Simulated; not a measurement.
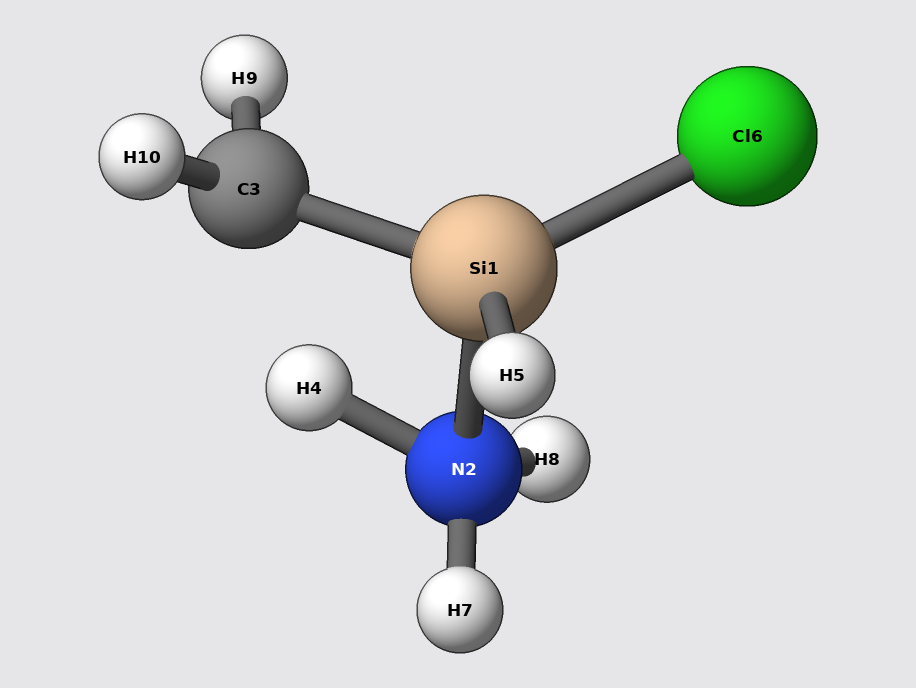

The questions are on Mulliken charges. Geometry: start. Properties computed with RKS PBE0-D4/def2-SVP.

> Which atom carries the highest charge (most positive or least negative)?

Si1 (0.56 e).

> And the lowest?

C3 (−0.55 e).

List the Mulliken charges.

| atom | value (e) |
| --- | --- |
| Si1 | 0.56 |
| N2 | −0.31 |
| C3 | −0.55 |
| H4 | 0.19 |
| H5 | −0.07 |
| Cl6 | −0.28 |
| H7 | 0.16 |
| H8 | 0.16 |
| H9 | 0.07 |
| H10 | 0.07 |

Mulliken values depend strongly on the basis set and can even reverse the polarity of a bond.

Time and hardware: the PBE0-D4/def2-SVP run behind this (10 atoms in its input) took 37 s on 4 threads of Arm Neoverse V2. The host was shared with other jobs. The program was a development build.
